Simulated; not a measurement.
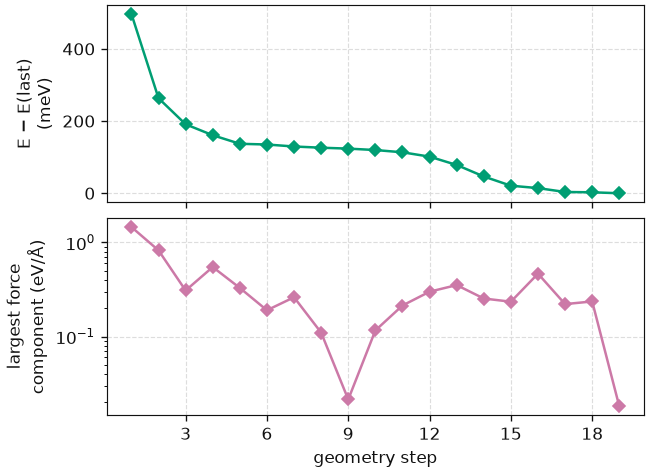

History of a geometry optimisation.

```
crystal:
  periodic: [false, false, false]
  atoms:
    - {symbol: K, position_ang: [0.666700, 1.320400, -4.092500]}
    - {symbol: O, position_ang: [-1.742000, -1.572500, 1.514200]}
    - {symbol: Al, position_ang: [-0.378000, -0.709100, 1.854100]}
    - {symbol: O, position_ang: [0.412400, -0.603800, 3.285600]}
    - {symbol: O, position_ang: [0.195200, 0.111400, 0.473100]}
    - {symbol: Al, position_ang: [0.350400, 0.574500, -1.099500]}
    - {symbol: O, position_ang: [1.160000, 1.916900, -1.706500]}
    - {symbol: O, position_ang: [-0.262800, -0.229100, -2.458200]}
    - {symbol: H, position_ang: [-2.342600, -2.127200, 1.996600]}
    - {symbol: H, position_ang: [1.153700, -0.256600, 3.762400]}
    - {symbol: H, position_ang: [1.591800, 2.587600, -1.178900]}
    - {symbol: H, position_ang: [-0.804800, -1.012500, -2.350500]}
basis:
  gaussian: {orbitals: def2-SVP}
total_charge: 1
hamiltonian: {xc: pbe, dispersion: d4}
relax: {f_tol: 0.03, max_steps: 250}
```

Command:
```bash
dft run in.yaml --threads 2 --pin off --events-out ev --progress --plain --max-ram 32768MiB --backend cuda --devices 0, --max-vram 18GiB
```

**How did the optimisation end?**

The optimisation met its thresholds at geometry 19, counting the start as the first. The energy fell by about 500 meV from the first step to the last. The largest force on an atom goes from about 1.5 eV/Å at the start to 0.018 eV/Å at the end.

The run behind this (12 atoms in its input) took 36 s on one NVIDIA H100 GPU, with 2 threads (processor not recorded). The GPU was shared, and the program was a development build.
